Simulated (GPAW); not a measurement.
# Where the electrons go in BaOsO₃

BaOsO₃ (space group Pm3̄m, No. 221), a = 4.037 Å. Plotted is the PBE density from GPAW (a 550 eV cutoff and 5 × 5 × 5 k-points) minus the superposed densities of free spherical atoms, in a plane that holds the shortest Os–O distance. The geometry is the one relaxed with PBE. Red marks more electrons than in the free atoms, blue fewer; grey discs hide the 0.65 Å about each nucleus in or near the plane. Values under −0.4 e/Å³, found near nuclei, share the last colour.

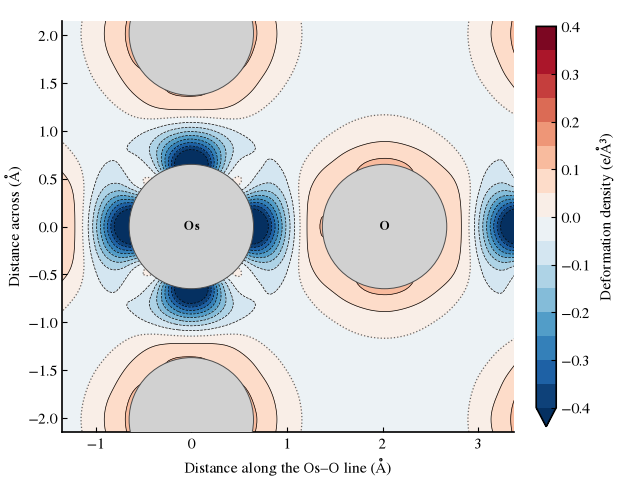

Os and O are 2.02 Å apart. Halfway between them the deformation density is −0.121 e/Å³. A shell of extra density surrounds O, while Os is ringed by a deficit. Counted over the region closer to an atom than to any other, the charges are O −0.19 e, Ba +0.15 e and Os +0.42 e (positive where electrons were lost). Whether BaOsO₃ takes this structure at room conditions isn't tested here.

Unless a measurement is named, the values are calculated.

Cost of the run (GPAW, SCF and density, PBE, BaOsO3, 5 atoms, k-mesh 5×5×5, cutoff 550 eV): 7.5 s of wall time on 4 MPI ranks of Arm Neoverse V2, shared host.
